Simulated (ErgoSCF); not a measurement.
**CH2FP (SMILES [H]/P=C/F): levels of theory compared**

Aim: a comparison of 3 runs (HF/def2-SVP, HF/aug-cc-pVDZ, PBE0/def2-SVP) of CH2FP. 

Program for the calculation: ErgoSCF 3.8.

## 1. Starting point

CH2FP: 5 atoms, total charge 0, spin state singlet. SMILES: `[H]/P=C/F`. The shape is that of a GFN2-xTB optimisation.

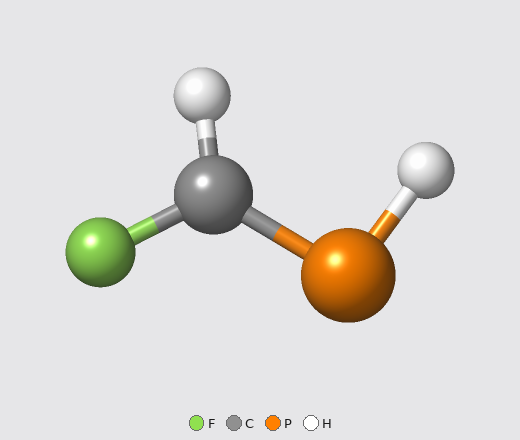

The structure, seen from a chosen angle (fluorine green, carbon grey, phosphorus orange, hydrogen white).

## 2. The energy at HF/def2-SVP (run 1)

Contents of geom.xyz:

```xyz
5
CH2FP
F     -0.458240    -1.544070     0.705910
C     -0.281020    -0.366920     0.090480
P      1.158080     0.468900     0.245900
H     -1.159490    -0.086220    -0.475960
H      0.740670     1.528300    -0.566320
```

Contents of input.ego:

```
set_nthreads("env")
molecule "geom.xyz"
scf.max_number_of_iterations = 120
basis = "def2-SVP"
tmpdir = "."
scf.output_mulliken_pop = 1
charge = 0
scf.use_diagonalization = 1
run "HF"
```

The basis set def2-SVP is read from a file made from the Basis Set Exchange's data (not shown).

Command:

```sh
$ ergo input.ego
```

Output:

```text
[...]
INSC SCF_general constructor, number of basis functions: 56
[...]
INSC Energy   1 =       -217.56014161973
[...]
INDE E_LUMO =          0.07357862604
[...]
INSC Energy  15 =       -478.93217650460  ( diff     -0.000000000004320 )
[...]
RESC CONVERGED after  15 iterations.
RESC FINAL ENERGY:       -478.93217650460
[...]
INSC SCF: dipole_moment_x [atomic units] =      -0.34692787
INSC SCF: dipole_moment_y [atomic units] =       0.55528979
INSC SCF: dipole_moment_z [atomic units] =      -0.48654410
[...]
```

Run time: 7.2 s. Hardware: 1 thread of Arm Neoverse V2, shared host; peak memory 0.26 GiB.

## 3. A single-point energy at HF/aug-cc-pVDZ (run 2)

Contents of input.ego:

```
set_nthreads(1)
molecule_inline
F  -0.86594810 -2.91786942 1.33397657
C  -0.53105084 -0.69337831 0.17098242
P  2.18845403 0.88609258 0.46468365
H  -2.19111854 -0.16293219 -0.89943405
H  1.39966345 2.88806844 -1.07018970
EOF
tmpdir = "."
scf.use_diagonalization = 1
basis = "aug-cc-pVDZ"
scf.max_number_of_iterations = 120
scf.output_mulliken_pop = 1
run "HF"
```

The basis set aug-cc-pVDZ is read from a file made from the Basis Set Exchange's data (not shown).

Command:

```sh
$ ergo input.ego
```

Output:

```text
[...]
INSC SCF_general constructor, number of basis functions: 91
[...]
INSC Energy   1 =       -157.71419990704
[...]
INDE E_LUMO =          0.03448662149
[...]
INSC Energy  19 =       -479.17171724818  ( diff     -0.000000000002728 )
[...]
RESC CONVERGED after  19 iterations.
RESC FINAL ENERGY:       -479.17171724818
[...]
INSC SCF: dipole_moment_x [atomic units] =      -0.32441290
INSC SCF: dipole_moment_y [atomic units] =       0.49489691
INSC SCF: dipole_moment_z [atomic units] =      -0.44069205
[...]
```

Wall time 80 s (1 thread of Arm Neoverse V2, shared host); peak memory 0.26 GiB.

## 4. The energy at PBE0/def2-SVP (run 3)

Contents of ergo.in:

```
set_nthreads("env")
molecule_inline
F     -0.86594810    -2.91786942     1.33397657
C     -0.53105084    -0.69337831     0.17098242
P      2.18845403     0.88609258     0.46468365
H     -2.19111854    -0.16293219    -0.89943405
H      1.39966345     2.88806844    -1.07018970
EOF
XC.sparse_mode = 0
charge = 0
XC.radint = 1e-11
XC.angint = 41
scf.max_number_of_iterations = 120
basis = "def2-SVP"
scf.use_diagonalization = 1
tmpdir = "."
scf.output_mulliken_pop = 1
run "PBE0"
```

The basis set def2-SVP is read from a file made from the Basis Set Exchange's data (not shown).

Command:

```sh
$ ergo ergo.in
```

Output:

```text
[...]
INDF Weighted mixed functional:
[...]
INSC Energy   1 =       -224.81119888053
[...]
INDE E_LUMO =         -0.05843793026
[...]
INSC Energy  32 =       -479.96374594897  ( diff      0.000000000000227 )
[...]
RESC CONVERGED after  32 iterations.
RESC FINAL ENERGY:       -479.96374594897
[...]
INSC SCF: dipole_moment_x [atomic units] =      -0.36233969
INSC SCF: dipole_moment_y [atomic units] =       0.42684646
INSC SCF: dipole_moment_z [atomic units] =      -0.41745238
[...]
```

It took 20 s on 1 thread of Arm Neoverse V2, shared host; peak memory 0.26 GiB.

## 5. The series

| run | level | integration grid | radint | energy (Eh) | dipole moment (D) | wall time |
| --- | --- | --- | --- | --- | --- | --- |
| 1 | HF/def2-SVP | – | – | -478.932177 | 2.07 | 7.2 s |
| 2 | HF/aug-cc-pVDZ | – | – | -479.171717 | 1.88 | 80 s |
| 3 | PBE0/def2-SVP | Turbo | 1e-11 | -479.963746 | 1.78 | 20 s |

## 6. Outcome

| quantity | value |
| --- | --- |
| run 3: total energy | -479.96375 Eh |
| run 3: dipole moment | 1.78 D |

What this shows: The dipole moment (its size) runs from 1.78 D (PBE0/def2-SVP) to 2.07 D (HF/def2-SVP). All runs together took 1.8 min, the longest 80 s.
